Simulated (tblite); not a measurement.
**C5H12N2Si: geometry relaxation (part 1 of 4)**

- system: C5H12N2Si
- method: GFN2-xTB geometry optimisation, gas phase (tblite 0.8.0)

It belongs to a series of runs on one base structure; here: H on C replaced by CH=NH.

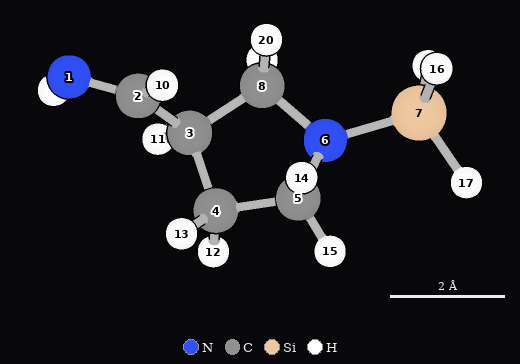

The structure as given in the input (ball-and-stick view, seen at a tilt; atoms are numbered from 1 in the order of the input). Bond lengths as drawn: C–C 1.51 to 1.53 Å, C–H 1.09 to 1.12 Å, C–N 1.28 to 1.47 Å, H–N 1.03 Å, H–Si 1.47 to 1.49 Å and N–Si 1.72 Å.

Input file:
```
{"job": {"kind": "relax", "xc": "GFN2-xTB", "basis": "xTB"}, "charge": 0, "multiplicity": 1}
N     -2.872200     1.754500     1.030900
C     -1.832100     1.015300     1.049700
C     -1.130700     0.503100    -0.180700
C     -1.132000    -1.007900    -0.219600
C      0.293500    -1.395600     0.157600
N      1.092000    -0.314400    -0.433000
Si     2.808900    -0.345700    -0.488600
C      0.338400     0.922000    -0.174800
H     -3.169400     1.948300     0.069100
H     -1.409000     0.715000     2.039900
H     -1.658700     0.891800    -1.071800
H     -1.361200    -1.365300    -1.225700
H     -1.862200    -1.472700     0.478400
H      0.421300    -1.433700     1.237800
H      0.541400    -2.369300    -0.260600
H      3.295600    -0.158500     0.911800
H      3.227400    -1.663200    -1.011900
H      3.261300     0.751700    -1.358000
H      0.513500     1.659700    -0.963000
H      0.629000     1.375600     0.782300
```

The first line tells a small driver script what to run in tblite; the rest is the geometry in Å.

Machine: 1 CPU thread, shared host.

Launched with:
```bash
OMP_NUM_THREADS=1 python <driver script> task.json out
```

Output:
```
step      E/eV     max force
  0    -663.84556    1.593
  1    -663.90705    1.427
  2    -663.93213    0.515
  3    -663.94664    0.417
  4    -663.96994    0.315
  5    -663.97775    0.278
  6    -663.98982    0.260
  7    -663.99743    0.220
  8    -664.00279    0.159
  9    -664.00558    0.133
 10    -664.00834    0.134
 11    -664.01148    0.166
 12    -664.01442    0.153
 13    -664.01634    0.080
 14    -664.01756    0.077
 15    -664.01879    0.083
 16    -664.02020    0.110
 17    -664.02132    0.082
 18    -664.02199    0.059
 19    -664.02249    0.059
 20    -664.02306    0.062
 21    -664.02367    0.067
 22    -664.02421    0.048
 23    -664.02466    0.054
 24    -664.02512    0.047
 25    -664.02562    0.052
 26    -664.02607    0.042
 27    -664.02644    0.043
 28    -664.02680    0.048
 29    -664.02721    0.049
 30    -664.02767    0.060
 31    -664.02813    0.055
 32    -664.02862    0.055
 33    -664.02922    0.062
 34    -664.02994    0.068
 35    -664.03069    0.069
 36    -664.03137    0.063
 37    -664.03202    0.053
 38    -664.03268    0.059
 39    -664.03330    0.058
 40    -664.03377    0.044
 41    -664.03410    0.039
 42    -664.03435    0.034
 43    -664.03460    0.040
 44    -664.03484    0.044
 45    -664.03507    0.038
 46    -664.03529    0.035
 47    -664.03547    0.027
 48    -664.03560    0.025
 49    -664.03571    0.027
 50    -664.03584    0.030
 51    -664.03601    0.033
 52    -664.03618    0.025
 53    -664.03631    0.025
 54    -664.03642    0.023
 55    -664.03651    0.028
 56    -664.03659    0.021
 57    -664.03664    0.018
 58    -664.03669    0.013
 59    -664.03672    0.016
 60    -664.03674    0.013
 61    -664.03676    0.008
```

Trajectory as extended XYZ (Å, eV, eV/Å), 41 of the 62 frames kept, from step=0 to step=61:
```
20
Properties=species:S:1:pos:R:3:forces:R:3 step=0 energy=-663.84556
N    -2.8722    1.7545    1.0309    1.2760  -0.9510   0.0690
C    -1.8321    1.0153    1.0497   -0.9520   0.6340   0.3000
C    -1.1307    0.5031   -0.1807   -0.6730   0.6720   0.2180
C    -1.1320   -1.0079   -0.2196   -0.3410  -1.0860   0.4350
C     0.2935   -1.3956    0.1576    0.2150   0.4360  -0.6390
N     1.0920   -0.3144   -0.4330   -0.5890  -0.0010   0.1910
Si    2.8089   -0.3457   -0.4886    0.1570  -0.0770   0.2900
C     0.3384    0.9220   -0.1748    0.5330  -0.4600  -0.4410
H    -3.1694    1.9483    0.0691   -0.1060   0.1200   0.2310
H    -1.4090    0.7150    2.0399   -0.4300   0.3180  -0.8700
H    -1.6587    0.8918   -1.0718    0.2100   0.0150   0.2870
H    -1.3612   -1.3653   -1.2257    0.0400   0.0270   0.0540
H    -1.8622   -1.4727    0.4784    0.3020   0.3580  -0.3740
H     0.4213   -1.4337    1.2378    0.0020   0.0080   0.2770
H     0.5414   -2.3693   -0.2606    0.3100   0.0540  -0.0280
H     3.2956   -0.1585    0.9118    0.1690  -0.0350  -0.3460
H     3.2274   -1.6632   -1.0119   -0.1680   0.2580   0.1320
H     3.2613    0.7517   -1.3580   -0.1350  -0.1180   0.1420
H     0.5135    1.6597   -0.9630    0.2630  -0.1180   0.0530
H     0.6290    1.3756    0.7823   -0.0840  -0.0520   0.0180
20
Properties=species:S:1:pos:R:3:forces:R:3 step=2 energy=-663.93213
N    -2.8613    1.7453    1.0313    0.1340  -0.1400   0.2420
C    -1.8361    1.0174    1.0545   -0.3170   0.2310  -0.3340
C    -1.1447    0.5148   -0.1731    0.1540  -0.3000   0.0690
C    -1.1383   -1.0288   -0.2114    0.1360   0.2380  -0.1400
C     0.2980   -1.3869    0.1451   -0.0140  -0.1080   0.1460
N     1.0816   -0.3148   -0.4303    0.1650  -0.0490  -0.1490
Si    2.8099   -0.3475   -0.4809   -0.1940   0.0060   0.1090
C     0.3484    0.9112   -0.1840   -0.1320  -0.0250   0.0400
H    -3.1716    1.9513    0.0786   -0.0880   0.1020   0.1450
H    -1.4207    0.7237    2.0172   -0.1080   0.0840  -0.1230
H    -1.6541    0.8933   -1.0653    0.0110   0.1060   0.0870
H    -1.3605   -1.3650   -1.2242   -0.0200  -0.0290   0.0220
H    -1.8569   -1.4653    0.4713   -0.1430  -0.0560   0.1190
H     0.4211   -1.4333    1.2427   -0.0240   0.0250  -0.1110
H     0.5510   -2.3671   -0.2616    0.3050   0.1210  -0.0440
H     3.3010   -0.1594    0.9025    0.2030  -0.0120  -0.1500
H     3.2225   -1.6561   -1.0081   -0.1340   0.1330   0.0910
H     3.2572    0.7482   -1.3538   -0.1300  -0.1000   0.1330
H     0.5218    1.6564   -0.9623    0.2620  -0.1070  -0.0420
H     0.6265    1.3734    0.7816   -0.0670  -0.1180  -0.1110
20
Properties=species:S:1:pos:R:3:forces:R:3 step=3 energy=-663.94664
N    -2.8622    1.7449    1.0345    0.1210  -0.1140   0.1610
C    -1.8370    1.0181    1.0500   -0.3090   0.2060  -0.1890
C    -1.1440    0.5113   -0.1705    0.1100  -0.1340  -0.1410
C    -1.1369   -1.0272   -0.2127    0.0380   0.0700  -0.0140
C     0.2983   -1.3876    0.1461    0.0240  -0.0720   0.0520
N     1.0833   -0.3157   -0.4325   -0.0180  -0.0530  -0.0750
Si    2.8067   -0.3476   -0.4780   -0.0800   0.0190   0.0590
C     0.3473    0.9094   -0.1845   -0.0550  -0.0100   0.0030
H    -3.1730    1.9531    0.0829   -0.1200   0.1160   0.1260
H    -1.4243    0.7263    2.0118   -0.0600   0.0480  -0.0430
H    -1.6534    0.8952   -1.0633    0.0340   0.0660   0.1070
H    -1.3608   -1.3655   -1.2237   -0.0160  -0.0270  -0.0020
H    -1.8586   -1.4653    0.4724   -0.0590  -0.0160   0.0440
H     0.4206   -1.4328    1.2414   -0.0140   0.0260  -0.0610
H     0.5572   -2.3648   -0.2625    0.2760   0.0930  -0.0370
H     3.3050   -0.1597    0.8988    0.2090  -0.0050  -0.0900
H     3.2197   -1.6531   -1.0061   -0.1230   0.0900   0.0760
H     3.2546    0.7461   -1.3511   -0.1250  -0.0800   0.1180
H     0.5272    1.6543   -0.9629    0.2170  -0.1200  -0.0230
H     0.6250    1.3712    0.7797   -0.0490  -0.1050  -0.0710
20
Properties=species:S:1:pos:R:3:forces:R:3 step=5 energy=-663.97775
N    -2.8670    1.7446    1.0470   -0.0570   0.0530  -0.0590
C    -1.8449    1.0222    1.0339   -0.0100  -0.0200   0.1200
C    -1.1411    0.5034   -0.1735   -0.0260   0.1620  -0.1840
C    -1.1350   -1.0292   -0.2129   -0.0600  -0.1260   0.0320
C     0.3015   -1.3903    0.1460   -0.0040  -0.0230  -0.0540
N     1.0803   -0.3207   -0.4396   -0.1120  -0.0160   0.0420
Si    2.7965   -0.3469   -0.4673    0.0430   0.0200  -0.0210
C     0.3458    0.9021   -0.1891    0.0560   0.0200  -0.0410
H    -3.1860    1.9662    0.1037   -0.2260   0.1610   0.0220
H    -1.4376    0.7365    1.9933    0.0920  -0.0730   0.1730
H    -1.6489    0.9036   -1.0529   -0.0340   0.0200  -0.1510
H    -1.3620   -1.3683   -1.2223   -0.0130  -0.0450  -0.0230
H    -1.8629   -1.4636    0.4743    0.0430   0.0110  -0.0220
H     0.4192   -1.4301    1.2378    0.0200   0.0090   0.0480
H     0.5902   -2.3547   -0.2670    0.1390  -0.0230  -0.0170
H     3.3292   -0.1606    0.8850    0.2010   0.0200   0.1020
H     3.2049   -1.6410   -0.9967   -0.0640  -0.1070   0.0020
H     3.2400    0.7371   -1.3375   -0.0730   0.0730  -0.0020
H     0.5538    1.6410   -0.9655    0.0780  -0.0710  -0.0340
H     0.6187    1.3596    0.7728    0.0070  -0.0450   0.0690
20
Properties=species:S:1:pos:R:3:forces:R:3 step=6 energy=-663.98982
N    -2.8714    1.7462    1.0517   -0.0500   0.0490  -0.0910
C    -1.8498    1.0239    1.0291    0.1020  -0.0650   0.1510
C    -1.1400    0.5046   -0.1808   -0.1130   0.0890   0.0160
C    -1.1355   -1.0338   -0.2132   -0.0350   0.0050  -0.0240
C     0.3024   -1.3931    0.1447   -0.0080  -0.0150  -0.0190
N     1.0758   -0.3238   -0.4421    0.0290   0.0050   0.0550
Si    2.7922   -0.3458   -0.4626    0.0520  -0.0230   0.0370
C     0.3465    0.8993   -0.1927    0.0370   0.0080   0.0070
H    -3.2013    1.9792    0.1149   -0.1980   0.1340   0.0150
H    -1.4406    0.7387    1.9911    0.0720  -0.0700   0.0900
H    -1.6483    0.9089   -1.0541   -0.0620   0.0070  -0.2520
H    -1.3632   -1.3715   -1.2222   -0.0210  -0.0670  -0.0350
H    -1.8642   -1.4628    0.4752    0.0370   0.0020  -0.0100
H     0.4193   -1.4284    1.2376    0.0180  -0.0130   0.0310
H     0.6125   -2.3504   -0.2700    0.0370  -0.0460   0.0110
H     3.3494   -0.1603    0.8821    0.1440   0.0170   0.0800
H     3.1948   -1.6390   -0.9918   -0.0450  -0.1500  -0.0180
H     3.2298    0.7354   -1.3307   -0.0420   0.1470  -0.0660
H     0.5706    1.6316   -0.9683    0.0290   0.0020  -0.0560
H     0.6158    1.3520    0.7719    0.0180  -0.0170   0.0790
20
Properties=species:S:1:pos:R:3:forces:R:3 step=8 energy=-664.00279
N    -2.8762    1.7489    1.0534    0.0040   0.0090   0.0110
C    -1.8536    1.0254    1.0296    0.0470  -0.0030  -0.0200
C    -1.1437    0.5094   -0.1891   -0.0680  -0.0350   0.0690
C    -1.1371   -1.0368   -0.2158    0.0170   0.0920  -0.0570
C     0.3030   -1.3971    0.1433    0.0090   0.0300   0.0150
N     1.0738   -0.3268   -0.4416    0.1390   0.0280   0.0730
Si    2.7914   -0.3457   -0.4560    0.0950  -0.0310   0.0370
C     0.3480    0.8975   -0.1956   -0.0230  -0.0020   0.0360
H    -3.2283    2.0000    0.1276   -0.0490   0.0250   0.0600
H    -1.4394    0.7367    1.9945   -0.0150  -0.0160  -0.0840
H    -1.6507    0.9143   -1.0683   -0.0030  -0.0520  -0.0990
H    -1.3657   -1.3787   -1.2238   -0.0210  -0.0510  -0.0120
H    -1.8639   -1.4623    0.4761    0.0270   0.0050  -0.0140
H     0.4201   -1.4276    1.2382   -0.0080  -0.0390  -0.0180
H     0.6375   -2.3482   -0.2722   -0.0980  -0.0240   0.0490
H     3.3790   -0.1591    0.8830    0.0550  -0.0010  -0.0200
H     3.1813   -1.6453   -0.9874   -0.0410  -0.0890   0.0010
H     3.2161    0.7416   -1.3269   -0.0420   0.1000  -0.0410
H     0.5897    1.6216   -0.9741   -0.0310   0.0420  -0.0030
H     0.6136    1.3429    0.7748    0.0050   0.0130   0.0180
20
Properties=species:S:1:pos:R:3:forces:R:3 step=9 energy=-664.00558
N    -2.8765    1.7495    1.0532    0.0140   0.0020   0.0580
C    -1.8535    1.0258    1.0303   -0.0140   0.0260  -0.0810
C    -1.1461    0.5105   -0.1901    0.0010  -0.0420   0.0000
C    -1.1374   -1.0356   -0.2175    0.0270   0.0490  -0.0380
C     0.3032   -1.3972    0.1432    0.0150   0.0390   0.0090
N     1.0762   -0.3267   -0.4392    0.1050   0.0320   0.0750
Si    2.7943   -0.3464   -0.4545    0.0870  -0.0110   0.0000
C     0.3480    0.8977   -0.1953   -0.0180   0.0000   0.0230
H    -3.2348    2.0046    0.1304   -0.0040  -0.0040   0.0700
H    -1.4385    0.7351    1.9951   -0.0320   0.0000  -0.1090
H    -1.6515    0.9137   -1.0742    0.0250  -0.0640  -0.0100
H    -1.3667   -1.3813   -1.2246   -0.0130  -0.0310   0.0010
H    -1.8628   -1.4622    0.4758    0.0280   0.0100  -0.0200
H     0.4203   -1.4284    1.2382   -0.0190  -0.0370  -0.0200
H     0.6389   -2.3489   -0.2713   -0.1100  -0.0090   0.0460
H     3.3855   -0.1588    0.8838    0.0480  -0.0050  -0.0370
H     3.1783   -1.6496   -0.9870   -0.0410  -0.0480   0.0150
H     3.2130    0.7458   -1.3278   -0.0490   0.0470  -0.0040
H     0.5916    1.6210   -0.9752   -0.0410   0.0280   0.0290
H     0.6137    1.3418    0.7764   -0.0080   0.0180  -0.0070
20
Properties=species:S:1:pos:R:3:forces:R:3 step=11 energy=-664.01148
N    -2.8771    1.7515    1.0569    0.0150   0.0010   0.0740
C    -1.8542    1.0276    1.0263   -0.0850   0.0300  -0.1070
C    -1.1496    0.5107   -0.1937    0.1130   0.0000  -0.1220
C    -1.1363   -1.0320   -0.2222    0.0360  -0.0740   0.0200
C     0.3048   -1.3948    0.1430    0.0160   0.0120   0.0020
N     1.0861   -0.3242   -0.4295   -0.0280   0.0160   0.0530
Si    2.8049   -0.3479   -0.4524    0.0040   0.0270  -0.0660
C     0.3478    0.8979   -0.1936    0.0300   0.0150  -0.0040
H    -3.2477    2.0132    0.1410    0.0340  -0.0210   0.0560
H    -1.4388    0.7322    1.9884   -0.0120   0.0010  -0.0810
H    -1.6511    0.9084   -1.0854    0.0510  -0.0470   0.0770
H    -1.3692   -1.3880   -1.2259    0.0150   0.0160   0.0130
H    -1.8586   -1.4609    0.4735    0.0240   0.0150  -0.0160
H     0.4190   -1.4323    1.2374   -0.0370  -0.0140   0.0120
H     0.6347   -2.3505   -0.2669   -0.0830   0.0100   0.0060
H     3.4020   -0.1585    0.8827    0.0600  -0.0100  -0.0410
H     3.1695   -1.6604   -0.9848   -0.0290   0.0240   0.0320
H     3.2033    0.7562   -1.3290   -0.0410  -0.0450   0.0490
H     0.5926    1.6213   -0.9750   -0.0440   0.0040   0.0650
H     0.6128    1.3411    0.7788   -0.0400   0.0400  -0.0200
20
Properties=species:S:1:pos:R:3:forces:R:3 step=12 energy=-664.01442
N    -2.8779    1.7531    1.0613    0.0150  -0.0040   0.0330
C    -1.8560    1.0289    1.0206   -0.0620   0.0020  -0.0660
C    -1.1492    0.5102   -0.1977    0.1050   0.0190  -0.1090
C    -1.1345   -1.0315   -0.2248    0.0290  -0.0880   0.0350
C     0.3062   -1.3931    0.1431    0.0060  -0.0160   0.0130
N     1.0916   -0.3225   -0.4230   -0.0760  -0.0020   0.0270
Si    2.8105   -0.3483   -0.4518   -0.0490   0.0290  -0.0620
C     0.3483    0.8979   -0.1928    0.0410   0.0190  -0.0040
H    -3.2549    2.0183    0.1498    0.0230  -0.0070   0.0280
H    -1.4403    0.7312    1.9808    0.0190  -0.0140  -0.0410
H    -1.6494    0.9047   -1.0899    0.0450  -0.0210   0.0420
H    -1.3703   -1.3918   -1.2264    0.0330   0.0280   0.0070
H    -1.8557   -1.4597    0.4720    0.0150   0.0090   0.0000
H     0.4173   -1.4348    1.2370   -0.0400   0.0010   0.0360
H     0.6316   -2.3508   -0.2644   -0.0500   0.0030  -0.0220
H     3.4143   -0.1587    0.8801    0.0630  -0.0110  -0.0410
H     3.1628   -1.6656   -0.9823   -0.0150   0.0430   0.0290
H     3.1960    0.7610   -1.3280   -0.0210  -0.0570   0.0450
H     0.5935    1.6212   -0.9735   -0.0330   0.0110   0.0510
H     0.6110    1.3412    0.7794   -0.0480   0.0560  -0.0030
20
Properties=species:S:1:pos:R:3:forces:R:3 step=14 energy=-664.01756
N    -2.8787    1.7545    1.0672    0.0140  -0.0190  -0.0380
C    -1.8590    1.0294    1.0116    0.0320  -0.0410   0.0140
C    -1.1453    0.5095   -0.2047   -0.0080   0.0040   0.0080
C    -1.1312   -1.0337   -0.2263   -0.0030   0.0010   0.0150
C     0.3078   -1.3928    0.1444   -0.0190  -0.0320   0.0350
N     1.0945   -0.3215   -0.4157   -0.0470  -0.0150   0.0000
Si    2.8125   -0.3478   -0.4523   -0.0650  -0.0010   0.0100
C     0.3503    0.8980   -0.1920    0.0010   0.0160   0.0190
H    -3.2629    2.0248    0.1615   -0.0090   0.0210  -0.0170
H    -1.4415    0.7298    1.9694    0.0510  -0.0400  -0.0010
H    -1.6456    0.9009   -1.0942    0.0250   0.0100  -0.0600
H    -1.3698   -1.3948   -1.2266    0.0450   0.0150  -0.0050
H    -1.8527   -1.4581    0.4710   -0.0050  -0.0020   0.0210
H     0.4135   -1.4373    1.2384   -0.0270   0.0020   0.0480
H     0.6288   -2.3506   -0.2634   -0.0060  -0.0170  -0.0340
H     3.4319   -0.1596    0.8740    0.0460  -0.0120  -0.0510
H     3.1543   -1.6682   -0.9778    0.0030   0.0250   0.0080
H     3.1867    0.7633   -1.3246    0.0090  -0.0140  -0.0050
H     0.5951    1.6214   -0.9704   -0.0030   0.0360   0.0050
H     0.6063    1.3435    0.7800   -0.0350   0.0620   0.0280
20
Properties=species:S:1:pos:R:3:forces:R:3 step=15 energy=-664.01879
N    -2.8784    1.7544    1.0684    0.0110  -0.0240  -0.0490
C    -1.8597    1.0285    1.0084    0.0600  -0.0410   0.0310
C    -1.1435    0.5094   -0.2075   -0.0580  -0.0100   0.0510
C    -1.1300   -1.0349   -0.2262   -0.0210   0.0450  -0.0010
C     0.3078   -1.3937    0.1460   -0.0270  -0.0200   0.0350
N     1.0937   -0.3216   -0.4132   -0.0120  -0.0060   0.0020
Si    2.8110   -0.3475   -0.4525   -0.0430  -0.0130   0.0400
C     0.3511    0.8986   -0.1912   -0.0300   0.0110   0.0260
H    -3.2657    2.0275    0.1652   -0.0090   0.0220  -0.0270
H    -1.4404    0.7282    1.9653    0.0490  -0.0430   0.0020
H    -1.6433    0.8998   -1.0969    0.0220   0.0140  -0.0790
H    -1.3681   -1.3952   -1.2267    0.0430   0.0040  -0.0050
H    -1.8518   -1.4576    0.4712   -0.0150  -0.0050   0.0210
H     0.4112   -1.4380    1.2404   -0.0170  -0.0070   0.0360
H     0.6274   -2.3509   -0.2642    0.0070  -0.0150  -0.0200
H     3.4396   -0.1603    0.8702    0.0320  -0.0110  -0.0520
H     3.1514   -1.6681   -0.9758    0.0070   0.0090  -0.0040
H     3.1836    0.7632   -1.3232    0.0140   0.0080  -0.0270
H     0.5954    1.6225   -0.9689    0.0110   0.0340  -0.0070
H     0.6034    1.3464    0.7809   -0.0250   0.0490   0.0270
20
Properties=species:S:1:pos:R:3:forces:R:3 step=17 energy=-664.02132
N    -2.8763    1.7524    1.0684   -0.0020  -0.0170  -0.0160
C    -1.8589    1.0252    1.0032    0.0320  -0.0030   0.0200
C    -1.1425    0.5093   -0.2125   -0.0690  -0.0160   0.0420
C    -1.1288   -1.0352   -0.2259   -0.0380   0.0530  -0.0110
C     0.3063   -1.3959    0.1511   -0.0250   0.0230   0.0110
N     1.0915   -0.3213   -0.4058    0.0260   0.0240   0.0310
Si    2.8072   -0.3472   -0.4520    0.0170  -0.0090   0.0320
C     0.3511    0.9013   -0.1878   -0.0590   0.0030   0.0160
H    -3.2713    2.0337    0.1707    0.0260  -0.0060  -0.0250
H    -1.4342    0.7211    1.9573    0.0200  -0.0320  -0.0050
H    -1.6367    0.8969   -1.1073    0.0180   0.0090  -0.0330
H    -1.3619   -1.3959   -1.2272    0.0230  -0.0130   0.0010
H    -1.8503   -1.4567    0.4725   -0.0370   0.0000   0.0000
H     0.4052   -1.4408    1.2469    0.0010  -0.0270  -0.0060
H     0.6222   -2.3528   -0.2660    0.0250   0.0240   0.0290
H     3.4575   -0.1623    0.8597    0.0130  -0.0040  -0.0280
H     3.1460   -1.6684   -0.9724    0.0060  -0.0090  -0.0230
H     3.1781    0.7641   -1.3225    0.0080   0.0080  -0.0380
H     0.5948    1.6271   -0.9652    0.0280  -0.0090   0.0000
H     0.5959    1.3560    0.7845   -0.0120  -0.0010   0.0000
20
Properties=species:S:1:pos:R:3:forces:R:3 step=18 energy=-664.02199
N    -2.8755    1.7514    1.0677   -0.0080  -0.0060   0.0090
C    -1.8580    1.0242    1.0026   -0.0040   0.0120   0.0060
C    -1.1437    0.5092   -0.2132   -0.0280  -0.0020   0.0040
C    -1.1294   -1.0343   -0.2260   -0.0260   0.0160  -0.0020
C     0.3052   -1.3960    0.1529   -0.0150   0.0310   0.0020
N     1.0912   -0.3205   -0.4027    0.0150   0.0270   0.0420
Si    2.8068   -0.3474   -0.4515    0.0210   0.0010   0.0010
C     0.3499    0.9024   -0.1864   -0.0370   0.0010   0.0050
H    -3.2719    2.0350    0.1712    0.0410  -0.0200  -0.0190
H    -1.4316    0.7181    1.9555    0.0060  -0.0220  -0.0070
H    -1.6344    0.8961   -1.1112    0.0110   0.0080   0.0010
H    -1.3596   -1.3963   -1.2274    0.0110  -0.0110   0.0020
H    -1.8506   -1.4564    0.4728   -0.0400   0.0040  -0.0120
H     0.4035   -1.4422    1.2487    0.0010  -0.0260  -0.0130
H     0.6205   -2.3529   -0.2658    0.0250   0.0390   0.0370
H     3.4624   -0.1630    0.8564    0.0160  -0.0010  -0.0090
H     3.1449   -1.6689   -0.9721    0.0020  -0.0040  -0.0230
H     3.1770    0.7646   -1.3235    0.0010  -0.0090  -0.0260
H     0.5947    1.6286   -0.9640    0.0230  -0.0260   0.0100
H     0.5935    1.3590    0.7858   -0.0160  -0.0140  -0.0080
```

The GFN2-xTB geometry optimisation behind this (20 atoms in its input) took 0.47 s on one thread of Arm Neoverse V1, with a peak memory of 0.18 GiB. The machine was shared with other jobs.
